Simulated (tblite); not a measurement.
C3CuN3 (charge −2): frequency calculation

The run: frequency calculation of C3CuN3, charge −2. Method and program: GFN2-xTB harmonic vibrations, gas phase (tblite 0.8.0).

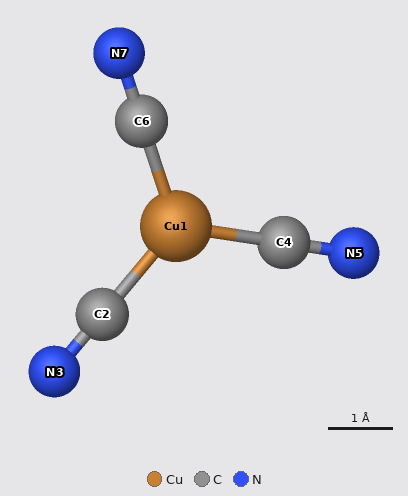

*The input geometry (ball-and-stick view, seen at a tilt; atoms are numbered from 1 in the order of the input). Sticks mark near contacts.*

Key numbers:

| quantity | value |
| --- | --- |
| outcome | converged |
| total energy | −524.1306 eV |
| zero-point energy | 14.7030 kcal/mol |
| hardware | 1 CPU thread, shared host |
| peak memory | 0.18 GiB |

Input:
```
{"job": {"kind": "ir", "xc": "GFN2-xTB", "basis": "xTB"}, "charge": -2, "multiplicity": 1}
Cu     0.000689     0.004434    -0.005201
C      1.803997     0.013233    -0.004142
N      2.973294     0.017022    -0.004997
C     -0.914800     1.558535    -0.014185
N     -1.508554     2.565875    -0.021430
C     -0.886615    -1.565493    -0.002151
N     -1.461355    -2.583796    -0.002060
```

The first line tells a small driver script what to run in tblite; the rest is the geometry in Å.

Run as:
```bash
OMP_NUM_THREADS=1 python <driver script> task.json out
```

The program's output:
```
mode    cm-1     km/mol
  1      77.8      1.37
  2      77.8      1.33
  3      93.2     19.84
  4     285.7      0.00
  5     286.1      0.00
  6     326.3      0.00
  7     374.9      0.01
  8     398.6      3.02
  9     407.5     53.56
 10     407.6     53.41
 11     503.9     43.61
 12     504.1     43.58
 13    2164.3    981.58
 14    2164.6    975.46
 15    2212.6      0.02
ZPE 61.518  H(298)-E 85.246  G(298)-E -21.094 kJ/mol  S 356.67 J/(mol K)
```

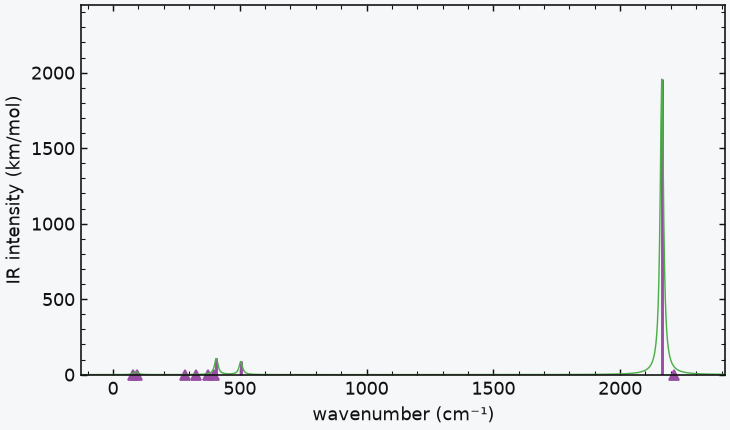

*Harmonic infrared spectrum, unscaled: sticks (degenerate modes added up, dark ones marked on the axis) with a Lorentzian envelope of 16 cm⁻¹ full width, scaled to the tallest stick.*

15 modes from 78 to 2213 cm⁻¹, none imaginary. The strongest line is at 2164 cm⁻¹ (1957 km/mol). All modes, in cm⁻¹ (km/mol): 78 (1.4), 78 (1.3), 93 (19.8), 286 (0.0), 286 (0.0), 326 (0.0), 375 (0.0), 399 (3.0), 408 (54), 408 (53), 504 (44), 504 (44), 2164 (982), 2165 (975), 2213 (0.0).

The GFN2-xTB harmonic vibrations run behind this (7 atoms in its input) took 0.14 s of wall time on one thread of Intel Xeon 6975P-C. The machine was shared with other jobs, which can slow a run.
